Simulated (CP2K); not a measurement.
# 3-hydroxypyridine: bond lengths and angles

3-hydroxypyridine (C₅H₅NO), its geometry optimised with PBE in CP2K. Hydrogen atoms carry no label.

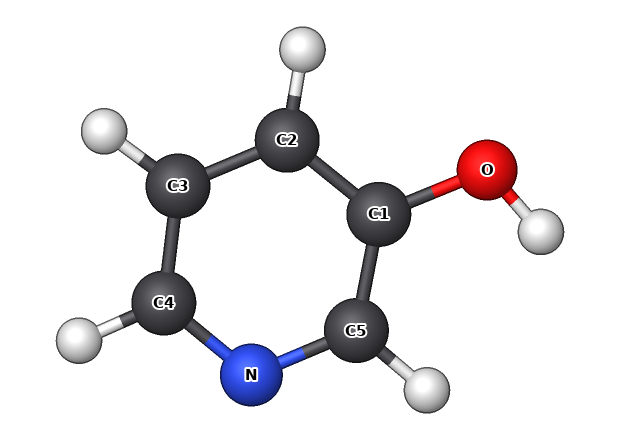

All atoms other than hydrogen lie in one plane, to within 0.01 Å. Among the bonds without hydrogen the shortest is an N–C bond with 1.342 Å, the longest a C–C bond with 1.404 Å.

| bond | length (Å) |
| --- | --- |
| O–C1 | 1.377 |
| C1–C2 | 1.398 |
| C1–C5 | 1.404 |
| C2–C3 | 1.393 |
| C3–C4 | 1.400 |
| C4–N | 1.345 |
| N–C5 | 1.342 |

| angle | degrees |
| --- | --- |
| O–C1–C2 | 118.4 |
| O–C1–C5 | 122.9 |
| C2–C1–C5 | 118.7 |
| C1–C2–C3 | 117.9 |
| C2–C3–C4 | 119.4 |
| C3–C4–N | 123.1 |
| C4–N–C5 | 117.2 |
| C1–C5–N | 123.7 |

Cost of the run (CP2K, relaxation, PBE, C5H5NO, 12 atoms, basis TZV2P-MOLOPT): 2.4 min of wall time on 2 threads of Arm Neoverse V1, shared host.
